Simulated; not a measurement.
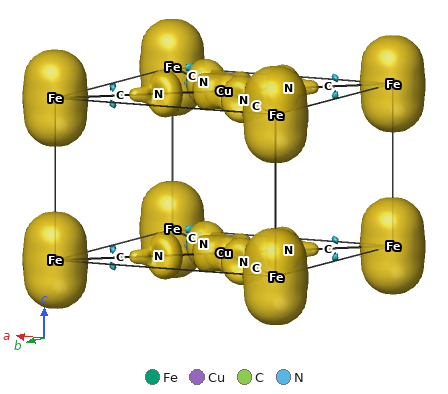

*FeCuC₄N₄. Isosurfaces of the spin density (up minus down) at +0.04 (yellow) and −0.04 e/Å³ (cyan), seen at an oblique angle. Sticks mark near contacts.*

Space group P4/mmm; a structure generated by program, which may or may not match a known phase; spin-polarised.

Theory: DFT PBE, scalar-relativistic, plane waves, PAW.

Core electrons are frozen (PAW), and the valence fields are smoothed inside the atomic spheres.

```
Fe Cu C N
1.0
     7.08552    0.00000    0.00000
     0.00000    7.08552    0.00000
     0.00000    0.00000    4.65052
Fe Cu C N
1 1 4 4
Direct
  0.00000 0.00000 0.00000
  0.50000 0.50000 0.00000
  0.19024 0.80976 0.00000
  0.80976 0.19024 0.00000
  0.19024 0.19024 0.00000
  0.80976 0.80976 0.00000
  0.30689 0.69311 0.00000
  0.69311 0.30689 0.00000
  0.30689 0.30689 0.00000
  0.69311 0.69311 0.00000
```

Q: Which atoms carry the moments, and with what signs?

A: The largest spin moments sit on Fe: +1.7 μB; Cu: +0.7 μB in one cell of 10 atoms, with smaller moments on other sites: N (up to +0.05 μB): parallel main moments (a ferromagnetic arrangement) in this solution. The cell of the calculation (10 atoms) carries 3.0 μB of net spin moment.

The PBE cell relaxation behind this (10 atoms in its input) took 37 min of wall time on one thread of Intel Xeon Platinum 8375C (Ice Lake), with a peak memory of 1.6 GiB. The command was `dft run input.yaml --threads 1 --pin off --max-ram 2560MiB --backend cpu --events-out ev --progress --plain --runs-dir out`. The host was shared, so the time is rough. The program was a development build.
